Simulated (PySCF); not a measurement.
C$_{2}$H$_{9}$AlO$_{2}$Si (SMILES CCO[SiH2][O][AlH2])

```xyz
15

C    -2.5130   -0.2865    0.0268
C    -1.5959    0.1001   -1.1233
O    -0.2714    0.3013   -0.7246
Si    0.7217   -0.6411    0.1258
O     2.1542    0.1455    0.0633
Al    3.5628    1.0155   -0.0812
H    -3.5391   -0.3497   -0.3247
H    -2.4519    0.4590    0.8152
H    -2.2143   -1.2490    0.4339
H    -1.9312    1.0419   -1.5713
H    -1.6232   -0.6795   -1.8946
H     0.3550   -0.7270    1.5399
H     0.9187   -1.9503   -0.4989
H     4.6999    0.4664   -0.9534
H     3.7232    2.3614    0.6396
```

Geometry: GFN2-xTB.

All numbers below come from PySCF, PBE0/pcSseg-1, SCF density, gas phase, non-relativistic.

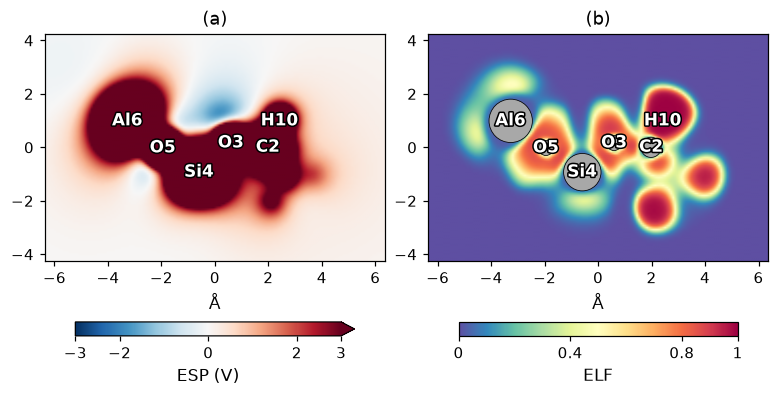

Figure 1. (a) molecular electrostatic potential; (b) ELF on the plane of atoms O3, Si4 and O5. Grey discs cover the atomic cores in the ELF map.

Q: Read the bonding off the picture.

A:
- The plane passes through C, O, Si, Al and H nuclei.
- C–O (1.40 Å): the ELF peaks at about 0.90 between the atoms, as expected for a polar covalent bond.
- Si–O (1.61 Å): the ELF peaks at about 0.85 between the atoms; a polar covalent bond.
- Al–O (1.66 Å): the ELF peaks at about 0.85 in the valence shell of O, 0.6 Å from its nucleus, and is about 0.40 at the midpoint.
- C–H (1.10 Å): the ELF climbs to about 1 towards the hydrogen, as it does in any bond to H (a covalent bond by its length).
- The ELF also peaks beside O3, away from the bonds: lone-pair regions.
- In this plane, outside the dense part of the molecule, the potential is most negative (−1.8 V) near O3.

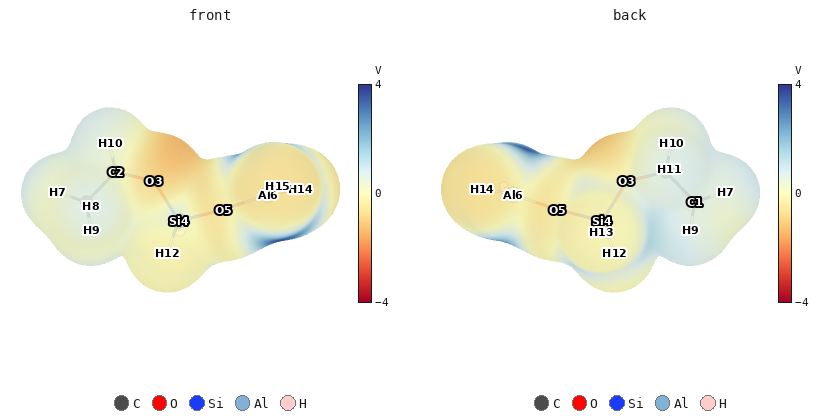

Figure 2. The molecular electrostatic potential painted on the density surface at 0.002 e/bohr³, seen from the front and from behind; the colour scale runs from red (negative) to blue (positive).

Q: Describe the electrostatic potential map.

A: The most negative region (about −1.3 V) lies over O3, the most positive (about +3.4 V) over Al6. O3 is a likely acceptor of a hydrogen bond.

Timing: the PBE0/pcSseg-1 NMR shielding run behind this (15 atoms in its input) took 27 s on one thread of Arm Neoverse V1, with a peak memory of 0.87 GiB. The host was shared with other jobs.
